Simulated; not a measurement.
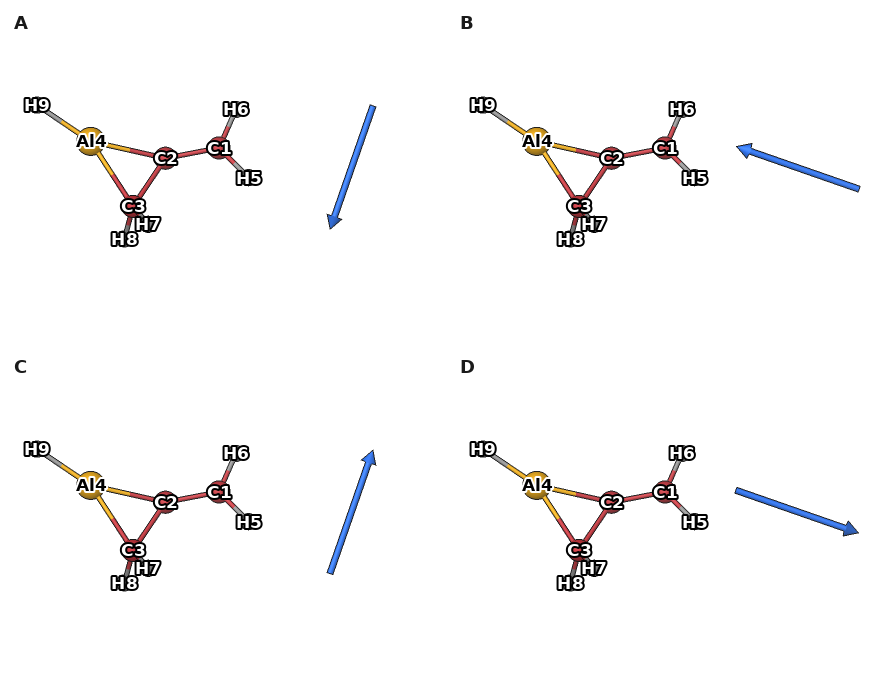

The same molecule four times, each with an arrow. The geometry was computed by an optimisation with PBE0-D4/def2-TZVP. No frequency run is at hand to confirm it as a minimum. Level of theory: RKS PBE0-D4/def2-TZVP.

### Which arrow points along the dipole moment, from the negative to the positive end?

B. The dipole moment is 1.17 D; it points from the side of H5 to the side of H9 (the outermost atoms at the two ends).

Timing: the PBE0-D4/def2-TZVP relaxation behind this (9 atoms in its input) needed 72 s of wall time on 2 threads of Arm Neoverse V2. The host was shared with other jobs. The program was a development build.
